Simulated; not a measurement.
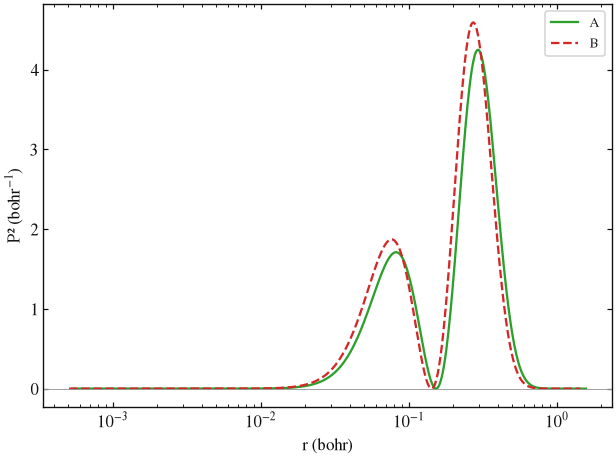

Two nuclei with the same 47 electrons, [Kr] 4d10 4f1 (4f5/2: 1), were computed: Es⁵²⁺; Pu⁴⁷⁺. All numbers are computed, not measured: Dirac Kohn-Sham, LDA (Slater exchange, Perdew-Wang correlation), spin-unpolarised, spherical densities, finite nucleus (the in-house radial solver).

The plot shows P² of the 4d3/2 orbital in both runs (large components where relativistic).

**Which curve belongs to which run?**

A is Pu⁴⁷⁺ (⟨r⟩ = 0.306 bohr, eigenvalue −2724 eV); B is Es⁵²⁺ (⟨r⟩ = 0.283 bohr, eigenvalue −3254 eV). The larger nuclear charge pulls the orbital in.

Run times: two timed runs behind this took 0.12 s of wall time each, on one thread (processor not recorded).
